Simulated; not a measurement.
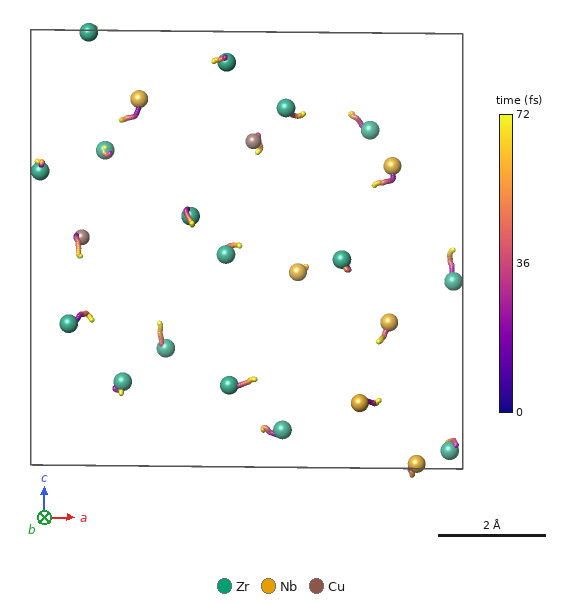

First-principles dynamics of an amorphous cell of composition Zr8Nb3Cu (24 atoms in the cell), 72 fs long. Dots mark each atom's position at evenly spaced times, coloured by time; spheres stand at the starting positions. Seen along the b axis in the simulation cell.

All numbers below come from DFT PBE, scalar-relativistic, plane waves, PAW. Settings: plane-wave cutoff 320 eV; k-point mesh 1 × 1 × 1; Fermi-Dirac smearing 0.278 eV; set temperature 3220 K; time step 3 fs.

Describe the motion.

Answer. In the second half of the run the atoms are, in the root-mean-square, this far from where they began (common drift taken out): Nb 0.36 Å, Cu 0.36 Å, Zr 0.31 Å. The run lasts only 72 fs, too short to tell vibration from diffusion. The mean temperature in the second half is 2630 K (standard deviation 192 K). The potential energy still changes at the end, so equilibrium isn't shown. The potential energy in the second half lies on average 178 meV per atom above the first frame. The mean pressure there is 4.4 GPa.

Limits of the set-up: the k-point mesh may be coarse for a cell with partly filled bands; the cutoff lies below the recommended one; the periodic images lie only 7.8 Å apart, so the values are limited by the cell's size.

The run took 2.2 min on 2 threads of Arm Neoverse V1, with other jobs on the host, peak memory 0.72 GiB.
